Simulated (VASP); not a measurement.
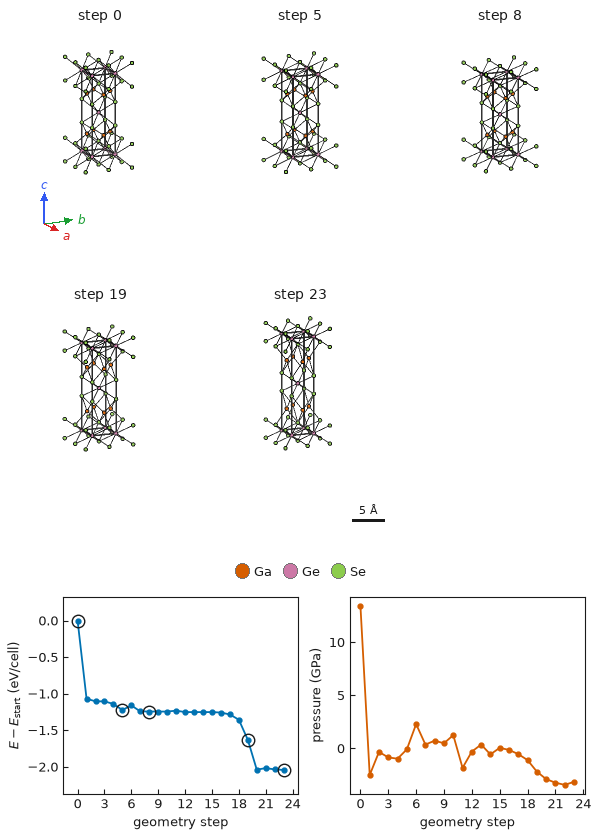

Frames of a relaxation of a crystal of Ga2GeSe2 (a generated structure, set up in I4/mmm), marked on the history of the run. A ball-and-stick model of the conventional cell (2 times the calculation's cell), seen slightly off an axis. Lengths and directions refer to the drawn axes.

The run lets cell and atoms move.

Computed with Kohn-Sham DFT of a periodic cell, PBE, VASP PAW PBE potentials, recommended (VASP 6.6.1).

Input file:
```
ALGO = Fast ; EDIFF = 1E-4
EDIFFG = -0.08 ; ENCUT = 520
GGA = PE ; IBRION = 2
ISIF = 3 ; ISMEAR = 0
LASPH = T ; LCHARG = F
LREAL = F ; LWAVE = F
NELM = 60 ; NSW = 24
PREC = Normal ; SIGMA = 0.15
```

Launched with:
```bash
cat potpaw_PBE.64/Ga_d/POTCAR potpaw_PBE.64/Ge_d/POTCAR potpaw_PBE.64/Se/POTCAR > POTCAR
mpirun -np 1 vasp_std > vasp.out
```

Q: Describe the path.

A: The relaxation stopped without meeting its thresholds, so the last structure isn't shown to be converged. The largest moves relative to the cell, 0.82 Å, are those of Se atoms. Ga and Ge stay in place. The drawn cell changes as follows: a = b 4.027 → 3.858 Å (−4.2 %), c 13.237 → 15.802 Å (+19.4 %); the volume changes by +9.5 %. Near-neighbour distances that change, for instance: Se–Se 3.860 → 2.958 Å, Ga–Se 2.441 → 3.135 Å, Ge–Se 3.440 → 3.103 Å. The space group stays I4/mmm (No. 139). After 23 geometry steps the energy has fallen by 2.042 eV per cell of the calculation. Largest force component: 2.6 eV/Å at the start, 0.02 eV/Å at the end. The pressure goes from 13.44 to −3.15 GPa. From step 0 to 5: Se atoms move most (0.19 Å), volume +16.8 %, energy −1.222 eV per cell of the calculation. From step 5 to 8: Se atoms move most (0.05 Å), volume −3.9 %, energy −20.9 meV per cell of the calculation. From step 8 to 19: Se atoms move most (0.26 Å), volume +0.9 %, energy −0.387 eV per cell of the calculation. From step 19 to 23: Se atoms move most (0.25 Å), volume −3.3 %, energy −0.412 eV per cell of the calculation.

```
step  E − E(0), meV/atom  largest force component, eV/Å  pressure, GPa  volume, Å³/atom
   0                0.00                         2.6341          13.44           21.466
   1             -213.66                         0.1541          -2.50           27.546
   2             -220.76                         0.4286          -0.33           26.223
   3             -220.89                         0.3862          -0.85           26.404
   4             -227.93                         0.3786          -0.97           26.070
   5             -244.43                         0.3146          -0.09           25.066
   6             -231.99                         0.1524           2.29           23.041
   7             -248.34                         0.2457           0.36           24.471
   8             -248.60                         0.1820           0.73           24.092
   9             -248.81                         0.2005           0.48           24.207
  10             -248.76                         0.1982           1.25           24.163
  11             -246.27                         0.0278          -1.83           25.549
  12             -250.20                         0.1274          -0.30           24.707
  13             -250.21                         0.1352           0.36           24.664
  14             -250.21                         0.1265          -0.56           24.696
  15             -250.21                         0.1320           0.05           24.680
  16             -251.49                         0.1656          -0.14           24.675
  17             -256.75                         0.2261          -0.53           24.655
  18             -271.11                         0.2580          -1.10           24.582
  19             -326.02                         0.4537          -2.18           24.318
  20             -407.84                         0.1303          -2.89           23.352
  21             -403.42                         0.0891          -3.23           23.687
  22             -407.07                         0.0201          -3.43           23.581
  23             -408.49                         0.0205          -3.15           23.515
```

Time and hardware: the PBE cell relaxation behind this (5 atoms in its input) lasted 19 min of wall time on one MPI rank of Intel Xeon Platinum 8488C (Sapphire Rapids). The host was shared, so the time is rough.
